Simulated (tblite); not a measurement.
## Geometry relaxation, with input and output: C₃H₅ClOSi (charge +1)

- system: C₃H₅ClOSi, charge +1, multiplicity 2
- method: GFN2-xTB geometry optimisation, gas phase (tblite 0.8.0)

It belongs to a series of runs on one base structure; here: electron removed.

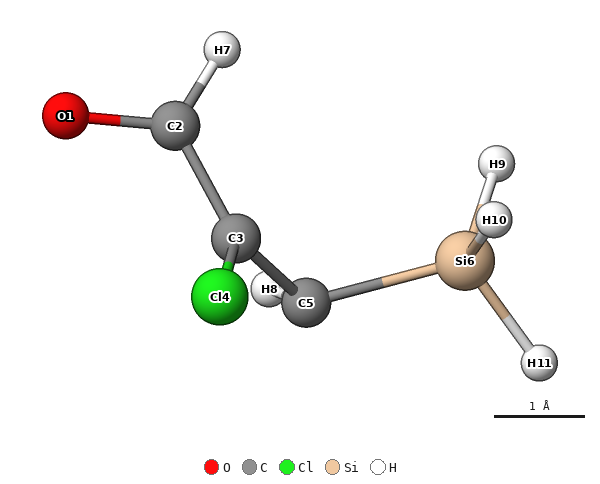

Figure 1. The starting structure (ball-and-stick view, seen at a tilt; atoms are numbered from 1 in the order of the input). Bond lengths as drawn: C–C 1.46 to 1.48 Å, C–Cl 1.77 Å, C–H 1.07 to 1.10 Å, C–O 1.25 Å, C–Si 1.85 Å and H–Si 1.47 to 1.50 Å.

Input file
```
{"job": {"kind": "relax", "xc": "GFN2-xTB", "basis": "xTB"}, "charge": 1, "multiplicity": 2}
O     -2.919300    -0.997000    -0.112600
C     -1.679500    -0.927900    -0.222500
C     -0.992500     0.357200    -0.168400
Cl    -1.523700     1.561500    -1.356300
C      0.071100     0.669300     0.815400
Si     1.714200     0.343100     0.031100
H     -1.140500    -1.846000    -0.330800
H     -0.097000     0.144200     1.769100
H      2.215500    -1.013300     0.411700
H      1.661200     0.423600    -1.442700
H      2.695900     1.288000     0.580100
```

The first line tells a small driver script what to run in tblite; the rest is the geometry in Å.

Hardware: 1 CPU thread, shared host.

Launch command:
```bash
OMP_NUM_THREADS=1 python <driver script> task.json out
```

The program's output
```
step      E/eV     max force
  0    -508.77694    5.310
  1    -509.31032    6.478
  2    -509.53847    2.527
  3    -509.61929    1.238
  4    -509.66355    0.778
  5    -509.71998    1.306
  6    -509.77011    1.119
  7    -509.79472    0.479
  8    -509.80825    0.343
  9    -509.82219    0.553
 10    -509.83481    0.555
 11    -509.84845    0.429
 12    -509.86336    0.489
 13    -509.88297    0.713
 14    -509.90981    0.788
 15    -509.93748    0.532
 16    -509.95920    0.465
 17    -509.98034    0.503
 18    -510.00663    0.695
 19    -510.04749    0.996
 20    -510.10502    1.189
 21    -510.17308    0.925
 22    -510.22922    0.776
 23    -510.26063    0.946
 24    -510.23101    2.459
 25    -510.29196    0.261
 26    -510.29978    0.228
 27    -510.32353    0.677
 28    -510.33628    0.330
 29    -510.36133    0.394
 30    -510.37363    0.265
 31    -510.38257    0.356
 32    -510.39110    0.268
 33    -510.40464    0.288
 34    -510.41420    0.257
 35    -510.41801    0.173
 36    -510.42087    0.175
 37    -510.42570    0.258
 38    -510.42962    0.350
 39    -510.43297    0.322
 40    -510.43553    0.306
 41    -510.43786    0.190
 42    -510.44012    0.123
 43    -510.44208    0.117
 44    -510.44335    0.235
 45    -510.44417    0.103
 46    -510.44484    0.080
 47    -510.44571    0.099
 48    -510.44650    0.090
 49    -510.44725    0.084
 50    -510.44783    0.089
 51    -510.44855    0.076
 52    -510.44936    0.086
 53    -510.45006    0.056
 54    -510.45044    0.035
 55    -510.45060    0.027
 56    -510.45069    0.025
 57    -510.45074    0.018
 58    -510.45078    0.015
 59    -510.45081    0.020
 60    -510.45085    0.023
 61    -510.45089    0.021
 62    -510.45092    0.017
 63    -510.45094    0.012
 64    -510.45095    0.013
 65    -510.45097    0.013
 66    -510.45098    0.009
```

Trajectory as extended XYZ (Å, eV, eV/Å), 10 of the 67 frames kept, from step=0 to step=66
```
11
Properties=species:S:1:pos:R:3:forces:R:3 step=0 energy=-508.77694
O    -2.9193   -0.9970   -0.1126    3.5650   0.4090  -0.4000
C    -1.6795   -0.9279   -0.2225   -5.2510  -0.3790   0.6960
C    -0.9925    0.3572   -0.1684    2.4980   3.0880   1.2250
Cl   -1.5237    1.5615   -1.3563    0.6910  -1.5010   1.2670
C     0.0711    0.6693    0.8154   -3.8230  -1.9520  -1.9860
Si    1.7142    0.3431    0.0311    1.9810  -0.0100  -0.9920
H    -1.1405   -1.8460   -0.3308    0.8560  -0.4830  -0.1240
H    -0.0970    0.1442    1.7691    0.1690   0.4000  -0.2510
H     2.2155   -1.0133    0.4117   -0.3940   0.2310   0.0990
H     1.6612    0.4236   -1.4427   -0.1400   0.0600   0.3190
H     2.6959    1.2880    0.5801   -0.1520   0.1360   0.1470
11
Properties=species:S:1:pos:R:3:forces:R:3 step=7 energy=-509.79472
O    -2.9623   -0.9651   -0.1132   -0.4160  -0.2300   0.0570
C    -1.7957   -0.9375   -0.1741    0.1960   0.1860  -0.0300
C    -1.0004    0.4155   -0.1179    0.2840  -0.0750  -0.0190
Cl   -1.4566    1.4623   -1.3437    0.0540  -0.0870  -0.1770
C     0.0296    0.4994    0.7241    0.2100  -0.0130   0.1660
Si    1.8807    0.3540   -0.0183   -0.2040   0.1400   0.0480
H    -1.0866   -1.7733   -0.3391   -0.3780   0.0820   0.0570
H    -0.0707    0.1429    1.7447    0.2070  -0.1520  -0.1900
H     2.1474   -1.0141    0.4309    0.0300  -0.0050   0.0000
H     1.6339    0.4440   -1.4564    0.0920   0.0800   0.0560
H     2.6861    1.3744    0.6370   -0.0740   0.0750   0.0310
11
Properties=species:S:1:pos:R:3:forces:R:3 step=15 energy=-509.93748
O    -3.0984   -0.8853   -0.0325   -0.2720   0.3190   0.1800
C    -1.9370   -0.9033   -0.1215    0.5090   0.0800  -0.1340
C    -0.9677    0.3695   -0.1170   -0.0100  -0.3600   0.0790
Cl   -1.2973    1.2919   -1.4867   -0.0820   0.0360  -0.0770
C     0.0648    0.4223    0.7008    0.1470  -0.3390   0.1990
Si    1.9248    0.4273   -0.0040   -0.2230   0.2270  -0.0610
H    -1.3040   -1.7786   -0.3255   -0.1080  -0.1170   0.0380
H     0.1310   -0.0604    1.6739   -0.3810   0.1850  -0.2120
H     2.1708   -0.9409    0.4114    0.2990  -0.2300   0.0420
H     1.7305    0.5603   -1.4358    0.0630   0.0880  -0.1710
H     2.5881    1.5000    0.7111    0.0570   0.1110   0.1180
11
Properties=species:S:1:pos:R:3:forces:R:3 step=22 energy=-510.22922
O    -3.1950   -0.4648    0.2300    0.7680   0.0020  -0.1110
C    -2.1168   -0.8407   -0.0522   -0.3760  -0.0360   0.1500
C    -0.8486    0.0981   -0.2258   -0.3600  -0.1710   0.1240
Cl   -1.0755    0.9509   -1.6655   -0.1070   0.0380  -0.3250
C     0.1499    0.0951    0.6121   -0.0600  -0.0150   0.1290
Si    1.9734    0.5934   -0.0037    0.4280   0.0490   0.1620
H    -1.8391   -1.8939   -0.2756   -0.0330   0.2800   0.0190
H     0.1146   -0.3532    1.5952    0.0400  -0.0130  -0.1470
H     2.4886   -0.7618    0.3306    0.0750   0.3800  -0.1030
H     1.9646    0.8544   -1.4646   -0.0680  -0.0130   0.5090
H     2.3892    1.7251    0.8935   -0.3070  -0.5020  -0.4070
11
Properties=species:S:1:pos:R:3:forces:R:3 step=29 energy=-510.36133
O    -3.1358   -0.2289    0.3807   -0.2340   0.2740   0.1590
C    -2.1870   -0.7869   -0.0071    0.1630  -0.0620   0.0140
C    -0.8300   -0.0625   -0.2906    0.2240   0.2020  -0.2430
Cl   -1.0056    0.7150   -1.8077   -0.1050  -0.1810   0.0450
C     0.1814   -0.0706    0.5317   -0.0520   0.0150  -0.1120
Si    1.9989    0.6306    0.0392    0.0880  -0.0270   0.1220
H    -2.1413   -1.8621   -0.2409    0.1780  -0.0450  -0.0960
H     0.1302   -0.5206    1.5063    0.1040  -0.0870   0.0850
H     2.7517   -0.6084    0.2767   -0.0810   0.0600   0.0760
H     2.0518    1.0290   -1.3592   -0.1520  -0.0070  -0.0870
H     2.1910    1.7681    0.9449   -0.1330  -0.1410   0.0390
11
Properties=species:S:1:pos:R:3:forces:R:3 step=37 energy=-510.42570
O    -3.0769   -0.0980    0.4787    0.2470  -0.0590  -0.0430
C    -2.1838   -0.7073    0.0276   -0.1110   0.0280   0.0730
C    -0.7886   -0.1052   -0.3477   -0.1180   0.0440  -0.1110
Cl   -1.0309    0.5388   -1.9139    0.1080  -0.0470   0.0980
C     0.2301   -0.1488    0.4607   -0.0870   0.0150  -0.0860
Si    2.0091    0.6426    0.0629    0.0260   0.0400   0.0570
H    -2.1923   -1.7778   -0.2480   -0.0300   0.0120   0.0140
H     0.1846   -0.6130    1.4315    0.0200  -0.0320   0.0060
H     2.8312   -0.5468    0.3194   -0.0510   0.0710   0.0170
H     1.9752    1.0802   -1.3268   -0.0420  -0.0240  -0.0430
H     2.0476    1.7380    1.0294    0.0370  -0.0470   0.0170
11
Properties=species:S:1:pos:R:3:forces:R:3 step=44 energy=-510.44335
O    -2.9844    0.0027    0.5705   -0.1660   0.1230   0.1120
C    -2.1856   -0.6707    0.0496    0.1940  -0.0960  -0.0640
C    -0.7816   -0.1679   -0.4080    0.0620  -0.0080  -0.0670
Cl   -0.9746    0.4205   -1.9906   -0.0040   0.0260  -0.0520
C     0.2476   -0.2135    0.3920   -0.0380  -0.0380   0.0320
Si    1.9909    0.6800    0.0832   -0.0110  -0.0680  -0.0180
H    -2.2992   -1.7348   -0.2243   -0.0170  -0.0230  -0.0090
H     0.2023   -0.6933    1.3553    0.0160  -0.0180   0.0340
H     2.8893   -0.4480    0.3470   -0.0420  -0.0040   0.0060
H     1.9252    1.1153   -1.3100   -0.0310   0.0260   0.0300
H     1.9756    1.7124    1.1095    0.0370   0.0800  -0.0040
11
Properties=species:S:1:pos:R:3:forces:R:3 step=51 energy=-510.44855
O    -2.9635    0.0086    0.5895   -0.0150   0.0400   0.0300
C    -2.1737   -0.6665    0.0512   -0.0080  -0.0280  -0.0410
C    -0.7766   -0.1816   -0.4288    0.0430   0.0250   0.0300
Cl   -0.9516    0.4210   -2.0099    0.0060  -0.0360   0.0340
C     0.2465   -0.2356    0.3830    0.0340   0.0610   0.0190
Si    1.9734    0.6854    0.0930    0.0160  -0.0630  -0.0240
H    -2.3072   -1.7295   -0.2209   -0.0010  -0.0280  -0.0090
H     0.2027   -0.7082    1.3519   -0.0420  -0.0370  -0.0510
H     2.8609   -0.4523    0.3620   -0.0260   0.0090   0.0080
H     1.8919    1.1248   -1.2980   -0.0160   0.0240   0.0130
H     2.0025    1.7364    1.1010    0.0100   0.0330  -0.0080
11
Properties=species:S:1:pos:R:3:forces:R:3 step=59 energy=-510.45081
O    -2.9588    0.0066    0.5932   -0.0120  -0.0030   0.0030
C    -2.1715   -0.6680    0.0494    0.0120   0.0050  -0.0070
C    -0.7736   -0.1797   -0.4271    0.0020  -0.0020   0.0070
Cl   -0.9398    0.4179   -2.0086   -0.0080  -0.0060   0.0000
C     0.2482   -0.2307    0.3877    0.0050  -0.0020   0.0030
Si    1.9716    0.6863    0.0953   -0.0010  -0.0140  -0.0030
H    -2.3044   -1.7315   -0.2252   -0.0050   0.0040  -0.0060
H     0.1928   -0.7251    1.3444   -0.0010   0.0000  -0.0010
H     2.8406   -0.4640    0.3727   -0.0040   0.0200   0.0000
H     1.8734    1.1355   -1.2922    0.0010  -0.0020   0.0070
H     2.0269    1.7555    1.0843    0.0110  -0.0010  -0.0020
11
Properties=species:S:1:pos:R:3:forces:R:3 step=66 energy=-510.45098
O    -2.9617    0.0057    0.5933    0.0040  -0.0040   0.0010
C    -2.1725   -0.6668    0.0493   -0.0080  -0.0010  -0.0040
C    -0.7741   -0.1802   -0.4244   -0.0010  -0.0080   0.0000
Cl   -0.9414    0.4127   -2.0077   -0.0010   0.0030  -0.0010
C     0.2493   -0.2326    0.3886    0.0010   0.0030   0.0050
Si    1.9700    0.6867    0.0952    0.0040   0.0060   0.0030
H    -2.3070   -1.7288   -0.2310   -0.0030   0.0040  -0.0010
H     0.1936   -0.7280    1.3450    0.0020   0.0040  -0.0010
H     2.8415   -0.4597    0.3749    0.0060  -0.0060   0.0020
H     1.8727    1.1368   -1.2915   -0.0050  -0.0010  -0.0020
H     2.0352    1.7569    1.0825    0.0010   0.0000  -0.0010
```

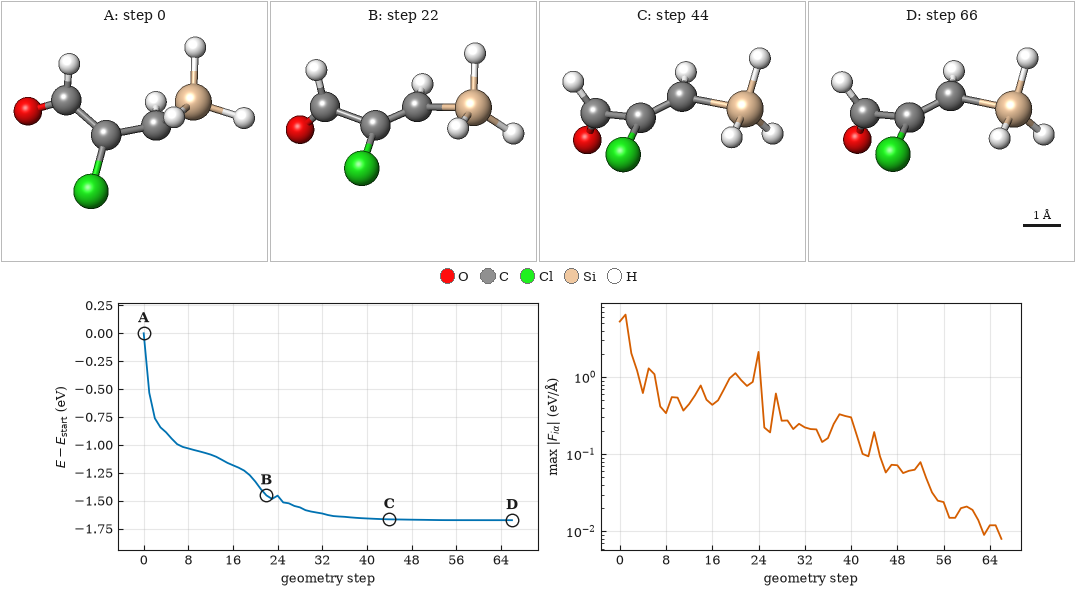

Figure 2. Frames of the relaxation (ball-and-stick view, seen at a tilt) above the curves, on which the letters mark them (steps are counted from 0).

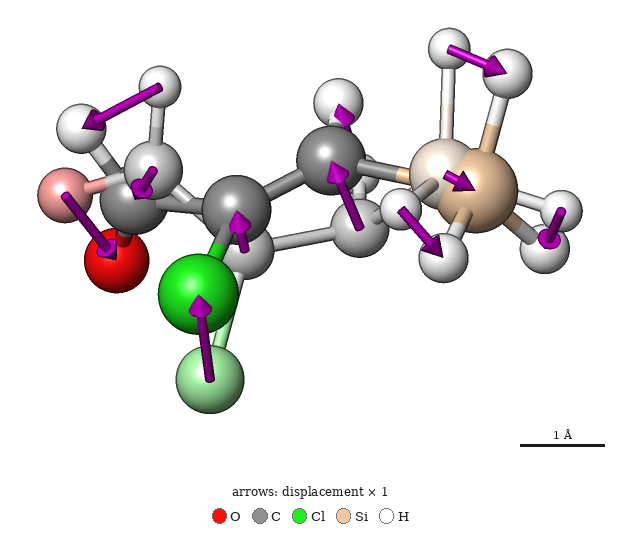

Figure 3. Start (faint) and end (solid) with the displacements as pink arrows, at true length (ball-and-stick view, seen at a tilt). The two geometries are laid on each other by the best rigid fit. Cl4 moves most after the best rigid fit: 1.35 Å. By element the largest moves are Cl 1.35 Å, O 1.26 Å, H 1.20 Å, C 1.03 Å, Si 0.42 Å. Distances before and after: C3–C5 1.482 → 1.308 Å, C5–Si6 1.850 → 1.973 Å, C2–C3 1.458 → 1.555 Å, O1–C2 1.247 → 1.171 Å. Among the angles that change: C3–C5–Si6 108.6° → 124.8°, C5–Si6–H9 110.5° → 97.2°, C3–C2–H7 121.5° → 109.4°. After 66 geometry steps the energy has fallen by 1.674 eV. The largest force component goes from 5.3 to 0.008 eV/Å. (Atoms are counted from 1 in the order of the input.)

Results in brief

```json
{"quantity": "outcome", "value": "converged"}
{"quantity": "total energy", "value": "−510.4510 eV"}
{"quantity": "peak memory", "value": "0.18 GiB"}
```

The GFN2-xTB geometry optimisation behind this (11 atoms in its input) took 0.41 s on one thread of Arm Neoverse V1. The machine was shared with other jobs.
